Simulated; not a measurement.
## Nudged elastic band, with input and output: CH6AlFO

- system: CH6AlFO
- method: RKS PBE0-D4/def2-SVP

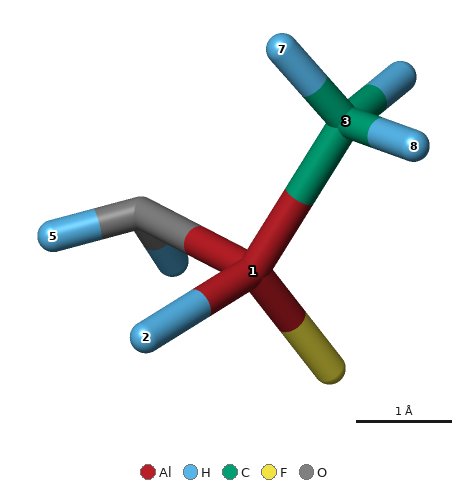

Figure 1. The starting structure (stick view, seen at a tilt; atoms are numbered from 1 in the order of the input). Sticks mark near contacts.

The input:
```yaml
crystal:
  periodic: [false, false, false]
  atoms:
    - {symbol: Al, position_ang: [-0.623693, 0.331132, -0.012543]}
    - {symbol: H, position_ang: [-0.902328, 1.896753, -0.158259]}
    - {symbol: C, position_ang: [0.376479, -0.416399, 1.481279]}
    - {symbol: F, position_ang: [-1.787494, -0.662937, -0.718975]}
    - {symbol: H, position_ang: [0.656949, 0.930755, -2.125685]}
    - {symbol: O, position_ang: [0.533074, 0.104139, -1.645672]}
    - {symbol: H, position_ang: [1.298769, 0.142479, 1.670082]}
    - {symbol: H, position_ang: [-0.207805, -0.384193, 2.406613]}
    - {symbol: H, position_ang: [0.650702, -1.461982, 1.311649]}
    - {symbol: H, position_ang: [0.005247, -0.479747, -2.208488]}
basis:
  gaussian: {orbitals: def2-SVP}
hamiltonian: {xc: pbe0, dispersion: d4}
neb:
  images: 5
  climbing: true
  max_iterations: 30
  initial_path: idpp
  final_atoms:
    - {symbol: Al, position_ang: [-0.303896, -0.428142, -0.404164]}
    - {symbol: H, position_ang: [-0.873842, 1.928339, -0.459741]}
    - {symbol: C, position_ang: [0.430686, -0.457660, 1.380672]}
    - {symbol: F, position_ang: [-1.942301, -0.486100, -0.646532]}
    - {symbol: H, position_ang: [-0.163921, 1.966031, -0.704640]}
    - {symbol: O, position_ang: [0.713829, -0.525909, -1.753275]}
    - {symbol: H, position_ang: [1.447607, -0.058262, 1.397007]}
    - {symbol: H, position_ang: [-0.180429, 0.122175, 2.076713]}
    - {symbol: H, position_ang: [0.476278, -1.480422, 1.766608]}
```

Machine: 4 threads of Arm Neoverse V2, 23 GiB of memory available, shared host.

Launched with:
```bash
dft run in.yaml --threads 4 --pin off --events-out ev --progress --plain --max-ram 9574MiB
```

What the program printed:
```
Error: invalid value for `neb.final_atoms`: lists 9 atoms but crystal.atoms has 10 — the final endpoint must contain the same atoms in the same order
```

What the run reported:

| quantity | value |
| --- | --- |
| outcome | refused by the program |

This input holds a deliberate fault: end lacks an atom. The program refused the input: “invalid value for `neb.final_atoms`: lists 9 atoms but crystal.atoms has 10 — the final endpoint must contain the same atoms in the same order”

Run time: the run behind this (10 atoms in its input) lasted 0.05 s of wall time on 4 threads of Intel Xeon Platinum 8488C. The machine was shared, and the program was a development build.
